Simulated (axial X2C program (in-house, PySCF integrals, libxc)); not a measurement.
# CsMg: bond curves with and without spin–orbit coupling

What are the state, bond length, wavenumber and bond energy of CsMg, and what does spin–orbit coupling change?

Method: all-electron X2C, Cs dyall-cv3z, Mg dyall-cv3z; program: an in-house X2C program for linear molecules on PySCF integrals.

All values are calculated.

## Step 1: The job

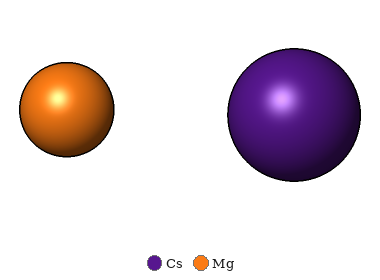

The two atoms at 3.710 Å (caesium purple, magnesium orange).

File task.json:

```json
{"zs": [55, 12], "q": 0, "bas": ["dyall-cv3z", "dyall-cv3z"], "levels": ["PBE0", "HF", "r2SCAN0"], "cc": true, "r0": 3.71, "thr": -2.0, "nmax": 90, "npts": 10, "nst": 2, "ntry": 6}
```

Keys: zs atomic numbers; q charge; bas basis sets; levels methods (HF also brings MP2); cc coupled cluster on or off; r0 starting distance in Å; thr threshold in hartree for freezing inner shells (an s shell follows its p shell); nmax most natural virtual spinors; npts points asked for on the curve; nst determinants followed; ntry starts of the search.

The run is started by

```bash
> python so2c.py task.json out
```

Spin-free means the one-electron spin-free X2C Hamiltonian; two-component (2c) means X2C with spin–orbit coupling and atomic mean-field two-electron Coulomb and Gaunt terms. Basis: Cs dyall-cv3z contracted to [15s15p9d4f1g], Mg dyall-cv3z contracted to [9s8p6d3f]; Gaussian nuclei, density fitting. Masses: Cs 132.905 u, Mg 23.985 u.

Notation: σ, π±, δ± give the projection m of an orbital's angular momentum (0, ±1, ±2), α and β its spin, Λ and M_S the sums; ω is the projection of a spinor's total angular momentum and Ω the sum. Logs are in hartree.

The results follow Hamiltonian by Hamiltonian and level by level.

## Step 2: State search with PBE0

PBE0 moves the distance from 3.710 Å to 4.341 Å and compares determinants there.

Spin-free determinants:

```tsv
ΔE (eV)	state	open shells
0.00	M_S = 1/2, Λ = 0	beyond closed shells: σα
0.85	M_S = 1/2, Λ = 1	beyond closed shells: π+α
1.94	M_S = 1/2, Λ = 2	beyond closed shells: δ+α
2.34	M_S = 3/2, Λ = 1	beyond closed shells: 2 × σα, π+α
2.75	M_S = 3/2, Λ = 0	beyond closed shells: 3 × σα
3.05	M_S = 1/2, Λ = 1	beyond closed shells: 2 × σα, π+β
```

Two-component determinants:

```
ΔE (eV)    state                                  open shells
   0.00  Ω = 1/2                excess of +ω over −ω: ω = 1/2
   0.86  Ω = 3/2                excess of +ω over −ω: ω = 3/2
   1.94  Ω = 5/2                excess of +ω over −ω: ω = 5/2
   2.35  Ω = 5/2   excess of +ω over −ω: 2 × ω = 1/2, ω = 3/2
   2.75  Ω = 3/2            excess of +ω over −ω: 3 × ω = 1/2
   3.05  Ω = 1/2  excess of +ω over −ω: 2 × ω = -1/2, ω = 3/2
   4.35  Ω = 7/2   excess of +ω over −ω: 2 × ω = 1/2, ω = 5/2
```

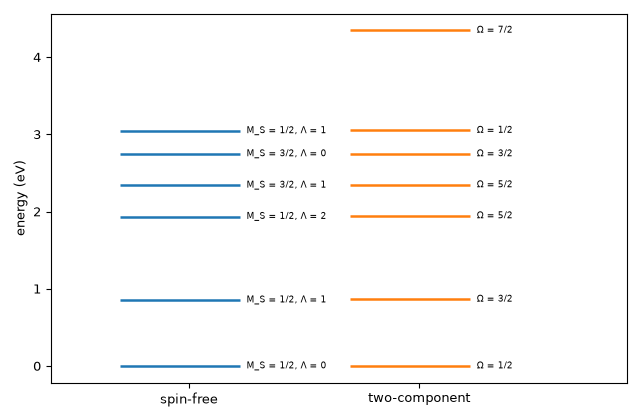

The determinants found, each set from its own lowest.

## Step 3: PBE0, spin-free

State followed: M_S = 1/2, Λ = 0 (beyond closed shells: σα). The scan is laid around 4.341 Å, a first estimate of the minimum, and this SCF restarts from the orbitals of the search.

The SCF at the reference distance of 4.341 Å:

```text
spin-free X2C-1e  PBE0
basis functions 226  fitting functions 1021  grid points 5089
iter        total energy     max residual
   1      -7986.110569765     5.56e-05
   2      -7986.110569790     3.88e-05
   3      -7986.110569810     1.22e-05
   4      -7986.110569814     9.50e-06
converged
one-electron -11084.91327819  Coulomb 3228.83747076  exact exchange -51.85268488  xc functional -158.63749311  nuclear repulsion 80.45541562
```

Along the bond, energies from the lowest point:

| R (Å) | E (eV) | μ (D) | HOMO (eV) | LUMO (eV) | iterations |
| --- | --- | --- | --- | --- | --- |
| 3.777 | 0.0667 | -2.19 | -2.60 | -1.18 | 11 |
| 3.950 | 0.0254 | -2.33 | -2.62 | -1.20 | 10 |
| 4.080 | 0.0090 | -2.39 | -2.63 | -1.22 | 10 |
| 4.211 | 0.0013 | -2.42 | -2.65 | -1.24 | 10 |
| 4.341 | 0.0000 | -2.42 | -2.66 | -1.26 | 4 |
| 4.493 | 0.0040 | -2.39 | -2.67 | -1.27 | 9 |
| 4.645 | 0.0120 | -2.34 | -2.68 | -1.29 | 9 |
| 4.840 | 0.0253 | -2.24 | -2.69 | -1.30 | 9 |
| 5.079 | 0.0435 | -2.09 | -2.70 | -1.31 | 9 |
| 5.426 | 0.0689 | -1.80 | -2.70 | -1.32 | 10 |

Dipoles are positive if Mg is the positive end.

Outer orbitals at the reference distance:

```csv
symmetry,occupied,ε (eV),atomic character
σα,yes,-29.20,100% Cs s
σβ,yes,-29.14,100% Cs s
π+α,yes,-15.05,100% Cs p
π-α,yes,-15.05,100% Cs p
σα,yes,-15.01,100% Cs p
π-β,yes,-14.99,100% Cs p
π+β,yes,-14.99,100% Cs p
σβ,yes,-14.93,100% Cs p
σα,yes,-5.40,"82% Mg s, 8% Cs p, 6% Cs s"
σβ,yes,-5.19,"82% Mg s, 8% Cs p, 5% Cs s"
σα,yes,-2.66,"66% Cs s, 28% Mg p, 3% Mg s"
σβ,no,-1.26,"62% Cs s, 32% Mg p, 3% Mg s"
σα,no,-1.01,"47% Mg p, 27% Cs p, 19% Cs s"
π+α,no,-0.96,"62% Mg p, 29% Cs p, 9% Cs d"
π-α,no,-0.96,"62% Mg p, 29% Cs p, 9% Cs d"
```

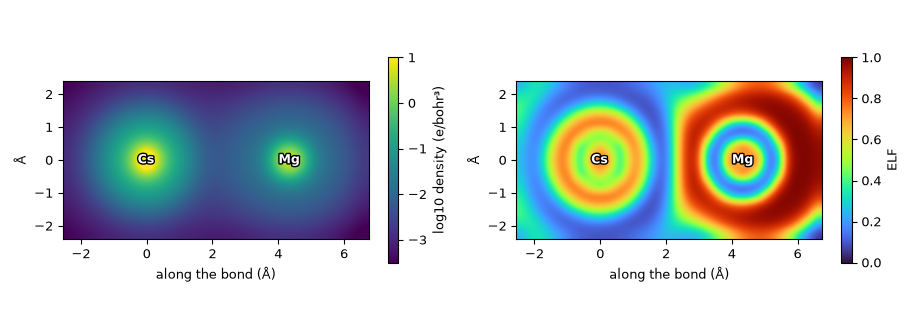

PBE0 fields in a plane through the axis, from a grid of 0.3 Å; Cs lies at z = 0 and Mg at z = 4.341 Å; the ELF is damped to zero where the density is low.

Re = 4.307 Å, ωe = 62.3 cm⁻¹, ωexe = 0.776 cm⁻¹, Be = 0.04472 cm⁻¹, De = 0.145 eV, μ = -2.42 D.

## Step 4: HF, spin-free

The SCF at the reference distance of 4.341 Å:

```text
spin-free X2C-1e  HF
basis functions 226  fitting functions 1021  grid points 5089
iter        total energy     max residual
   1      -7983.031131352     4.09e-01
   2      -7983.051445414     6.43e-03
   3      -7983.052270831     1.22e-02
   4      -7983.052678382     6.71e-03
   5      -7983.052912584     1.18e-03
   6      -7983.052985552     1.90e-03
   7      -7983.053006578     8.36e-04
   8      -7983.053014776     2.57e-04
   9      -7983.053021623     7.48e-04
  10      -7983.053027883     6.53e-04
  11      -7983.053031482     2.10e-04
  12      -7983.053032944     9.57e-05
  13      -7983.053033403     1.19e-04
  14      -7983.053033541     4.62e-05
  15      -7983.053033579     1.33e-05
  16      -7983.053033586     1.12e-05
  17      -7983.053033587     3.84e-06
  18      -7983.053033587     4.24e-07
converged
one-electron -11083.16279310  Coulomb 3227.12094290  exact exchange -207.46659900  xc functional 0.00000000  nuclear repulsion 80.45541562
```

No constants are quoted: the lowest point is the long end of the scan.

## Step 5: r2SCAN0, spin-free

Output at 4.341 Å:

```text
spin-free X2C-1e  r2SCAN0
basis functions 226  fitting functions 1021  grid points 5089
iter        total energy     max residual
   1      -7986.502271575     1.23e-01
   2      -7986.504931387     2.62e-03
   3      -7986.504996263     5.31e-03
   4      -7986.505028194     7.69e-04
   5      -7986.505038098     6.64e-04
   6      -7986.505042161     5.46e-04
   7      -7986.505042579     1.05e-04
   8      -7986.505042694     4.42e-05
   9      -7986.505042707     2.49e-05
  10      -7986.505042710     3.91e-06
converged
one-electron -11084.47243617  Coulomb 3228.41610022  exact exchange -51.85958872  xc functional -159.04453366  nuclear repulsion 80.45541562
```

Re = 4.360 Å, ωe = 60.4 cm⁻¹, ωexe = 0.735 cm⁻¹, Be = 0.04365 cm⁻¹, De = 0.154 eV, μ = -2.98 D.

## Step 6: Correlated methods, spin-free

Correlated methods: 11 electrons correlated (frozen shells, counted by type: Cs 4 s, 3 p, 2 d; Mg 2 s, 1 p), 341 virtual spinors in MP2, 90 natural virtuals in coupled cluster.

Output of the correlated part at 4.341 Å:

```text
correlated 11  virtual 341  natural virtual 90  E(MP2) -0.194938100  MP2 remainder -0.007711094
iter   CCSD correlation   residual
   1     -0.205037366   1.39e-01
   2     -0.213304074   6.39e-02
   3     -0.213792828   2.31e-02
   4     -0.214011922   9.31e-03
   5     -0.214124679   4.16e-03
   6     -0.214152919   1.31e-03
   7     -0.214162711   5.40e-04
   8     -0.214162261   2.94e-04
   9     -0.214162303   1.70e-04
  10     -0.214163133   5.91e-05
  11     -0.214163433   2.32e-05
  12     -0.214163633   8.73e-06
  13     -0.214163691   3.85e-06
  14     -0.214163747   1.94e-06
  15     -0.214163777   1.00e-06
  16     -0.214163789   4.54e-07
(T) -0.006492671  T1 0.0398  D1 0.0945  max T2 0.119
```

T1 in the output is the amplitude norm over the root of the electron number; divide by √2 for the Lee–Taylor value.

MP2: No constants are quoted: too few points lie around the minimum for a second fit to confirm the first.

CCSD: No constants are quoted: too few points lie around the minimum for a second fit to confirm the first.

CCSD(T): No constants are quoted: too few points lie around the minimum for a second fit to confirm the first.

## Step 7: A higher determinant, spin-free

State: M_S = 1/2, Λ = 1 (beyond closed shells: π+α).

Output at the reference distance:

```text
spin-free X2C-1e  PBE0
basis functions 226  fitting functions 1021  grid points 5089
iter        total energy     max residual
   1      -7986.079179447     4.05e-05
   2      -7986.079179521     3.42e-05
   3      -7986.079179594     1.53e-05
   4      -7986.079179607     1.05e-05
   5      -7986.079179616     6.12e-06
converged
one-electron -11083.45616373  Coulomb 3227.40873339  exact exchange -51.85263707  xc functional -158.63452782  nuclear repulsion 80.45541562
```

| R (Å) | E above the lowest PBE0 point (eV) |
| --- | --- |
| 3.777 | 0.639 |
| 3.950 | 0.693 |
| 4.080 | 0.742 |
| 4.211 | 0.797 |
| 4.341 | 0.854 |
| 4.493 | 0.921 |
| 4.645 | 0.987 |
| 4.840 | 1.066 |
| 5.079 | 1.151 |

No constants are quoted: the lowest point is the short end of the scan.

## Step 8: The spin-free curves together

Energy (eV) of the followed determinant, spin-free, from each level's lowest point:

| R (Å) | PBE0 | HF | MP2 | CCSD | CCSD(T) | r2SCAN0 |
| --- | --- | --- | --- | --- | --- | --- |
| 3.777 | 0.067 | 0.222 | 0.115 | n/a | n/a | 0.079 |
| 3.950 | 0.025 | 0.147 | 0.066 | 0.062 | 0.049 | 0.033 |
| 4.080 | 0.009 | 0.107 | 0.042 | 0.037 | 0.027 | 0.014 |
| 4.211 | 0.001 | 0.078 | 0.026 | 0.020 | 0.013 | 0.003 |
| 4.341 | 0.000 | 0.056 | 0.015 | 0.009 | 0.005 | 0.000 |
| 4.493 | 0.004 | 0.038 | 0.008 | 0.003 | 0.000 | 0.002 |
| 4.645 | 0.012 | 0.025 | 0.003 | 0.000 | 0.000 | 0.009 |
| 4.840 | 0.025 | 0.015 | 0.001 | 0.000 | 0.003 | 0.021 |
| 5.079 | 0.043 | 0.007 | 0.000 | n/a | n/a | 0.038 |
| 5.426 | 0.069 | 0.000 | 0.002 | n/a | n/a | 0.064 |

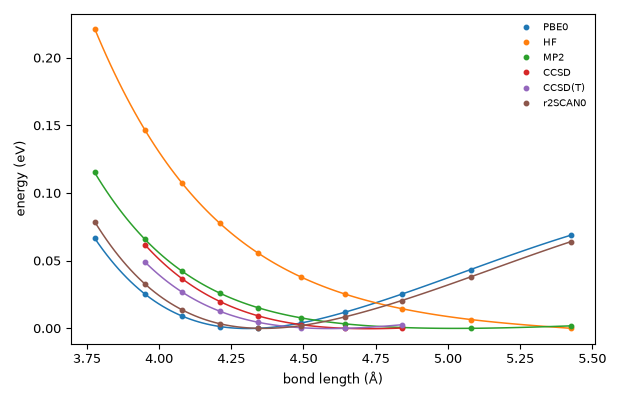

Curves of the followed state, spin-free, each from its own lowest point.

## Step 9: PBE0, 2c

State followed: Ω = 1/2 (excess of +ω over −ω: ω = 1/2). The scan is laid around 4.341 Å, a first estimate of the minimum, and this SCF restarts from the orbitals of the search.

The SCF at the reference distance of 4.341 Å:

```text
two-component X2C + atomic mean field  PBE0
basis functions 226  fitting functions 1021  grid points 5089
iter        total energy     max residual
   1      -7982.880894358     7.13e-05
   2      -7982.880894359     9.96e-06
converged
one-electron -11074.99938693  Coulomb 3226.99313882  exact exchange -51.82209416  xc functional -158.55131335  nuclear repulsion 80.45541562  atomic mean-field constant -4.95665436
```

Along the bond, energies from the lowest point:

| R (Å) | E (eV) | μ (D) | HOMO (eV) | LUMO (eV) | iterations |
| --- | --- | --- | --- | --- | --- |
| 3.777 | 0.0663 | -2.18 | -2.61 | -1.18 | 11 |
| 3.950 | 0.0252 | -2.32 | -2.62 | -1.21 | 10 |
| 4.080 | 0.0088 | -2.38 | -2.64 | -1.22 | 10 |
| 4.211 | 0.0013 | -2.41 | -2.65 | -1.24 | 10 |
| 4.341 | 0.0000 | -2.41 | -2.66 | -1.26 | 2 |
| 4.493 | 0.0041 | -2.39 | -2.67 | -1.28 | 9 |
| 4.645 | 0.0121 | -2.34 | -2.68 | -1.29 | 9 |
| 4.840 | 0.0254 | -2.24 | -2.69 | -1.30 | 9 |
| 5.079 | 0.0436 | -2.08 | -2.70 | -1.32 | 9 |
| 5.426 | 0.0690 | -1.80 | -2.70 | -1.32 | 10 |

Dipoles are positive if Mg is the positive end.

Outer spinors at the reference distance:

```tsv
ω	occupied	ε (eV)	atomic character	λ mixture
1/2	yes	-29.20	100% Cs s	100% σ
-1/2	yes	-29.15	100% Cs s	100% σ
-1/2	yes	-16.13	100% Cs p	70% π, 30% σ
1/2	yes	-16.11	100% Cs p	66% π, 34% σ
3/2	yes	-14.52	100% Cs p	100% π
1/2	yes	-14.47	100% Cs p	66% σ, 34% π
-3/2	yes	-14.45	100% Cs p	100% π
-1/2	yes	-14.43	100% Cs p	70% σ, 30% π
1/2	yes	-5.40	82% Mg s, 8% Cs p, 6% Cs s	100% σ
-1/2	yes	-5.19	82% Mg s, 8% Cs p, 5% Cs s	100% σ
1/2	yes	-2.66	66% Cs s, 28% Mg p, 3% Mg s	100% σ
-1/2	no	-1.26	62% Cs s, 32% Mg p, 3% Mg s	100% σ
1/2	no	-1.01	47% Mg p, 27% Cs p, 19% Cs s	100% σ
-1/2	no	-0.97	61% Mg p, 31% Cs p, 8% Cs d	100% π
3/2	no	-0.95	63% Mg p, 28% Cs p, 9% Cs d	100% π
```

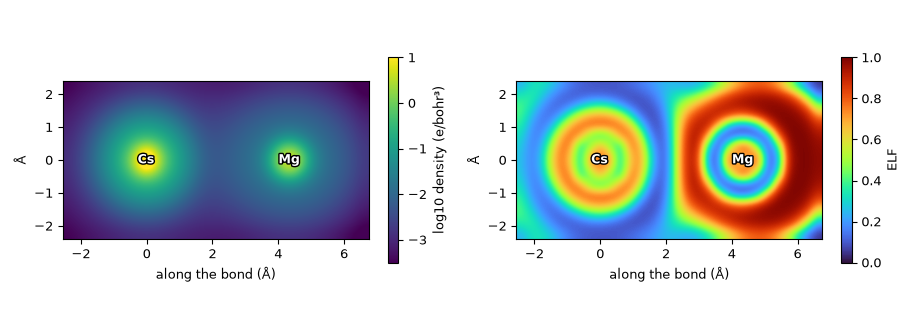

PBE0 fields in a plane through the axis, from a grid of 0.3 Å; Cs lies at z = 0 and Mg at z = 4.341 Å; the ELF is damped to zero where the density is low.

Re = 4.306 Å, ωe = 62.3 cm⁻¹, ωexe = 0.776 cm⁻¹, Be = 0.04475 cm⁻¹, De = 0.145 eV, μ = -2.42 D.

## Step 10: HF, 2c

The SCF at the reference distance of 4.341 Å:

```text
two-component X2C + atomic mean field  HF
basis functions 226  fitting functions 1021  grid points 5089
iter        total energy     max residual
   1      -7979.795863482     4.51e-01
   2      -7979.816192057     6.43e-03
   3      -7979.817019458     1.35e-02
   4      -7979.817426095     7.46e-03
   5      -7979.817660253     1.14e-03
   6      -7979.817733434     2.11e-03
   7      -7979.817754594     9.33e-04
   8      -7979.817762835     2.57e-04
   9      -7979.817769676     8.26e-04
  10      -7979.817775917     7.20e-04
  11      -7979.817779490     2.31e-04
  12      -7979.817780951     1.07e-04
  13      -7979.817781417     1.34e-04
  14      -7979.817781560     5.22e-05
  15      -7979.817781602     1.38e-05
  16      -7979.817781610     1.35e-05
  17      -7979.817781611     4.92e-06
  18      -7979.817781612     1.51e-06
converged
one-electron -11073.25051432  Coulomb 3225.27818615  exact exchange -207.34421469  xc functional 0.00000000  nuclear repulsion 80.45541562  atomic mean-field constant -4.95665436
```

No constants are quoted: the lowest point is the long end of the scan.

## Step 11: r2SCAN0, 2c

The SCF at the reference distance of 4.341 Å:

```text
two-component X2C + atomic mean field  r2SCAN0
basis functions 226  fitting functions 1021  grid points 5089
iter        total energy     max residual
   1      -7983.264277196     1.23e-01
   2      -7983.266989915     2.68e-03
   3      -7983.267055217     5.25e-03
   4      -7983.267087507     8.53e-04
   5      -7983.267097351     6.45e-04
   6      -7983.267101472     5.40e-04
   7      -7983.267101899     1.06e-04
   8      -7983.267102034     3.86e-05
   9      -7983.267102046     2.46e-05
  10      -7983.267102048     3.97e-06
converged
one-electron -11074.55564836  Coulomb 3226.56878165  exact exchange -51.82897362  xc functional -158.95002297  nuclear repulsion 80.45541562  atomic mean-field constant -4.95665436
```

Re = 4.358 Å, ωe = 60.4 cm⁻¹, ωexe = 0.734 cm⁻¹, Be = 0.04368 cm⁻¹, De = 0.154 eV, μ = -2.97 D.

## Step 12: MP2 and beyond, 2c

Correlated methods: 11 electrons correlated (frozen shells, counted by type: Cs 4 s, 3 p, 2 d; Mg 2 s, 1 p), 341 virtual spinors in MP2, 90 natural virtuals in coupled cluster.

Output of the correlated part at 4.341 Å:

```text
correlated 11  virtual 341  natural virtual 90  E(MP2) -0.194363873  MP2 remainder -0.007590417
iter   CCSD correlation   residual
   1     -0.204532197   1.38e-01
   2     -0.212777470   6.38e-02
   3     -0.213266856   2.31e-02
   4     -0.213486037   9.31e-03
   5     -0.213598871   4.15e-03
   6     -0.213627064   1.31e-03
   7     -0.213636795   5.37e-04
   8     -0.213636349   2.91e-04
   9     -0.213636395   1.68e-04
  10     -0.213637225   5.91e-05
  11     -0.213637523   2.34e-05
  12     -0.213637722   8.82e-06
  13     -0.213637780   3.90e-06
  14     -0.213637837   1.97e-06
  15     -0.213637866   9.99e-07
  16     -0.213637878   4.57e-07
(T) -0.006432413  T1 0.0398  D1 0.0946  max T2 0.119
```

MP2: No constants are quoted: too few points lie around the minimum for a second fit to confirm the first.

CCSD: No constants are quoted: too few points lie around the minimum for a second fit to confirm the first.

CCSD(T): No constants are quoted: too few points lie around the minimum for a second fit to confirm the first.

## Step 13: A higher determinant, 2c

State: Ω = 3/2 (excess of +ω over −ω: ω = 3/2).

Output at the reference distance:

```text
two-component X2C + atomic mean field  PBE0
basis functions 226  fitting functions 1021  grid points 5089
iter        total energy     max residual
   1      -7982.849142938     7.43e-05
   2      -7982.849142961     6.02e-05
   3      -7982.849143006     2.18e-05
   4      -7982.849143016     8.07e-06
   5      -7982.849143020     4.42e-06
converged
one-electron -11073.54721578  Coulomb 3225.57034610  exact exchange -51.82218098  xc functional -158.54885362  nuclear repulsion 80.45541562  atomic mean-field constant -4.95665436
```

| R (Å) | E above the lowest PBE0 point (eV) |
| --- | --- |
| 3.777 | 0.648 |
| 3.950 | 0.702 |
| 4.080 | 0.752 |
| 4.211 | 0.807 |
| 4.341 | 0.864 |
| 4.493 | 0.932 |
| 4.645 | 0.998 |
| 4.840 | 1.078 |
| 5.079 | 1.165 |

No constants are quoted: the lowest point is the short end of the scan.

## Step 14: The 2c curves together

Energy (eV) of the followed determinant, 2c, from each level's lowest point:

| R (Å) | PBE0 | HF | MP2 | CCSD | CCSD(T) | r2SCAN0 |
| --- | --- | --- | --- | --- | --- | --- |
| 3.777 | 0.066 | 0.221 | 0.115 | n/a | n/a | 0.079 |
| 3.950 | 0.025 | 0.147 | 0.066 | 0.062 | 0.050 | 0.033 |
| 4.080 | 0.009 | 0.107 | 0.042 | 0.037 | 0.027 | 0.013 |
| 4.211 | 0.001 | 0.078 | 0.026 | 0.020 | 0.013 | 0.003 |
| 4.341 | 0.000 | 0.056 | 0.015 | 0.009 | 0.005 | 0.000 |
| 4.493 | 0.004 | 0.038 | 0.008 | 0.003 | 0.000 | 0.002 |
| 4.645 | 0.012 | 0.025 | 0.003 | 0.000 | 0.000 | 0.009 |
| 4.840 | 0.025 | 0.015 | 0.001 | 0.000 | 0.003 | 0.021 |
| 5.079 | 0.044 | 0.007 | 0.000 | n/a | n/a | 0.038 |
| 5.426 | 0.069 | 0.000 | 0.002 | n/a | n/a | 0.064 |

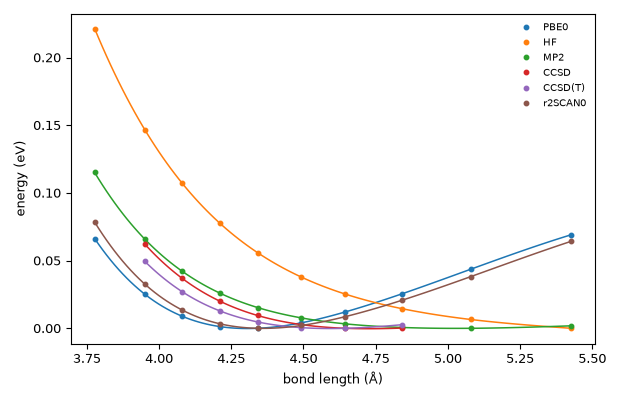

Curves of the followed state, 2c, each from its own lowest point.

Time for the job: 3.1 min (1 thread of Arm Neoverse V1, shared host); peak memory 0.77 GiB.

## Step 15: What came out

Lowest determinant that the search found at its distance (another Ω component may lie lower), spin-free: M_S = 1/2, Λ = 0 (beyond closed shells: σα).

Lowest determinant that the search found at its distance (another Ω component may lie lower), 2c: Ω = 1/2 (excess of +ω over −ω: ω = 1/2).

| Hamiltonian | level | Re (Å) | ωe (cm⁻¹) | De (eV) | μ (D) |
| --- | --- | --- | --- | --- | --- |
| spin-free | PBE0 | 4.307 | 62.3 | 0.145 | -2.42 |
| spin-free | r2SCAN0 | 4.360 | 60.4 | 0.154 | -2.98 |
| 2c | PBE0 | 4.306 | 62.3 | 0.145 | -2.42 |
| 2c | r2SCAN0 | 4.358 | 60.4 | 0.154 | -2.97 |

Dipoles are positive if Mg is the positive end. No constants: spin-free HF (the lowest point is the long end of the scan); spin-free MP2 (too few points lie around the minimum for a second fit to confirm the first); spin-free CCSD (too few points lie around the minimum for a second fit to confirm the first); spin-free CCSD(T) (too few points lie around the minimum for a second fit to confirm the first); 2c HF (the lowest point is the long end of the scan); 2c MP2 (too few points lie around the minimum for a second fit to confirm the first); 2c CCSD (too few points lie around the minimum for a second fit to confirm the first); 2c CCSD(T) (too few points lie around the minimum for a second fit to confirm the first).

Time per point (s) on 1 thread of Arm Neoverse V1, shared host (2c runs); the times are rough: PBE0 0.89, r2SCAN0 1.4.

At PBE0, going from spin-free to two-component changes Re by -2 mÅ, ωe by +0.1 %; the spin-free picture holds up (part of it comes from the scalar share of the two-electron terms). De moves by 0.00 eV; both De rest on single-determinant atoms, which can miss part of an open shell's spin–orbit lowering.

De refers to Cs + Mg, the ground-state fragments, which need not be this curve's own limit. Each curve is one determinant whose occupation by symmetry is held fixed; it was picked as the lowest of a PBE0 search that is not exhaustive. Dissociation energies refer to the lowest single-determinant-based atoms at the same level and basis. Density functionals use the spin component along the axis (collinear). The meta-GGAs lack a current-density term, which matters for open shells with orbital currents, atoms included.

Run times: 13 timed runs behind this (inputs of 2 atoms) took 5.6 to 41 s of wall time each (median 9.9 s), on one thread of Arm Neoverse V1. The machines were shared with other jobs, which can slow a run.
